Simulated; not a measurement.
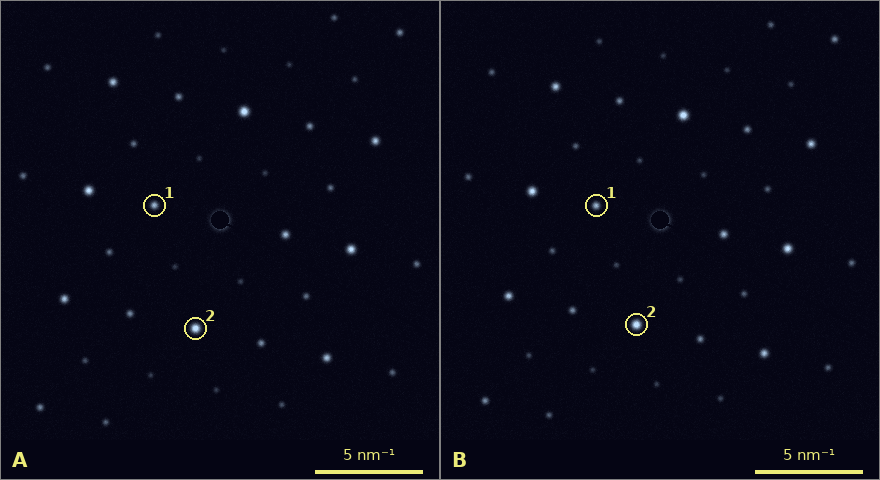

Kinematic electron diffraction patterns (120 kV, B = 0.5 Å², same scale) along [101] of the run's own cell, for the start and the end of one relaxation of SrLuS2 with DFT, PAW plane waves, pbe. k mesh 7×7×7. The start is a generated model structure, and the relaxation ends in the nearest stationary point of its symmetry, not necessarily the ground state. Spot 1 is -1 0 1 and spot 2 is 1 -2 -1 in both.

Start structure:

```
Lu Sr S
1.0
     3.83901    0.00000    0.00000
    -1.91951    3.32468    0.00000
    -1.91951    1.10823    7.08727
Lu Sr S
1 1 2
Cartesian
  0.0000 2.2165 3.5436
  0.0000 0.0000 0.0000
  -1.9195 3.3247 4.9687
  1.9195 1.1082 2.1186
```

### Which pattern belongs to the start structure, and which to the relaxed one?

A is the start: its cell gives d(1) = 3.173 Å, d(2) = 1.920 Å and an angle of 90.0°. B is the relaxed structure, with d(1) = 3.257 Å (+2.7 %), d(2) = 1.988 Å (+3.6 %) and 90.0°.

### What did the relaxation do to the structure and the energy?

The volume changed by +1.4 % to 22.94 Å³ an atom; with the mean shift removed, the atoms moved by up to 0.14 Å relative to the cell; the space group stayed R-3m (No. 166); the free energy fell by 73 meV an atom. Relaxed cell: a = 3.976 Å, b = 3.976 Å, c = 7.087 Å, α = 73.71°, β = 106.29°, γ = 120.00°.

Run time: the run behind this (4 atoms in its input) took 28 s of wall time on 2 threads of Intel Xeon 6975P-C (Granite Rapids), with a peak memory of 0.52 GiB. Command: `dft run input.yaml --threads 2 --pin off --max-ram 2560MiB --backend cpu --events-out ev --progress --plain --runs-dir out`. The host was shared, and the program was a development build.
